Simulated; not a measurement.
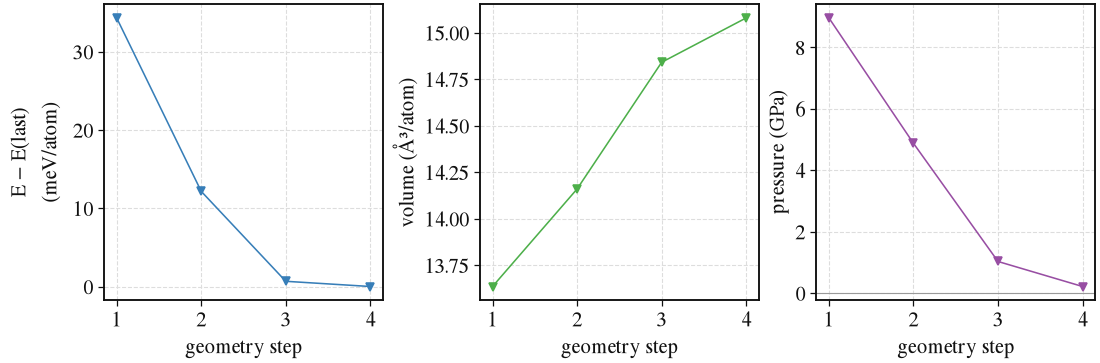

History of a geometry optimisation. The run: Mn (Pm-3m, 1 atom in the cell), by DFT r2SCAN, scalar-relativistic, plane waves, PAW; cutoff 500 eV, 8×8×8 k-mesh, Gaussian smearing of 0.1 eV, collinear spins. Atoms and cell relax. A closing SCF on a freshly chosen basis isn't drawn.

The optimisation met its thresholds at geometry 4, counting the start as the first. The energy fell by about 34 meV/atom from the first step to the last. All forces vanish by symmetry, so only the cell moves. The volume grows from 13.6 to 15.1 Å³ per atom (+11 %), as the pressure goes from 9 GPa to 0.21 GPa.

Time and hardware: the r2SCAN cell relaxation behind this took 11 s of wall time on one thread (processor not recorded). The program was a development build.
